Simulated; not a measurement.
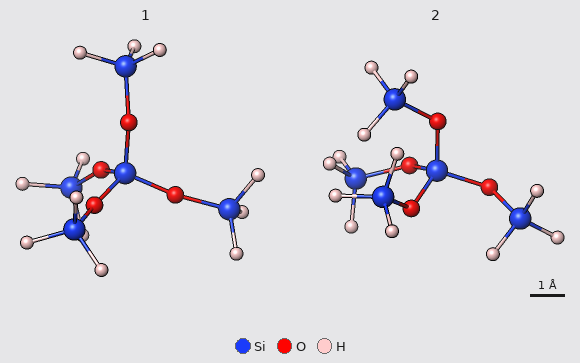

Two geometries of Si5H12O4, drawn at one scale. One is the start of a relaxation, the other its converged end. The picture is a ball-and-stick view, seen from a free direction.

Method: RKS PBE0-D4/6-31G. (no spin polarisation; force threshold 0.02 eV/Å; at most 40 steps)

Question: Which one is relaxed?

Answer: Structure 1 is the relaxed one. The run prepares the start of a later molecular dynamics calculation, from a guessed geometry. The atom that moves furthest after the best rigid fit is an H atom (2.48 Å). By element the largest moves are H 2.48 Å, Si 1.34 Å, O 1.15 Å. Among the contacts that change: H–Si 1.985 → 5.453 Å, H–Si 2.065 → 5.076 Å, Si–Si 3.046 → 5.406 Å, Si–Si 2.980 → 3.331 Å. Among the angles between lasting bonds that change: Si–O–Si 125.0° → 171.6°, Si–O–Si 125.0° → 160.4°, Si–O–Si 125.0° → 158.5°. Among other motions, groups turn about O–Si by about 85°, O–Si by about 65°, O–Si by about 55°. The energy falls by 67.8 kcal/mol in 27 accepted moves (29 points after the start). Largest force component: 3 eV/Å at the start, 0.017 eV/Å at the end. The line search rejected the trial steps at points 18, 21 of the run, counted from 0. The forces were under the threshold at step 16 (counted from 0), but the run went on from there.

The PBE0-D4/6-31G relaxation behind this (21 atoms in its input) took 2.6 min on 4 threads of Arm Neoverse V1, with a peak memory of 0.45 GiB. Launch command: `dft run input.yaml --threads 4 --pin off --max-ram 5120MiB --backend cpu --events-out ev --progress --plain --runs-dir out`. The host was shared, so the time is rough. The program was a development build.
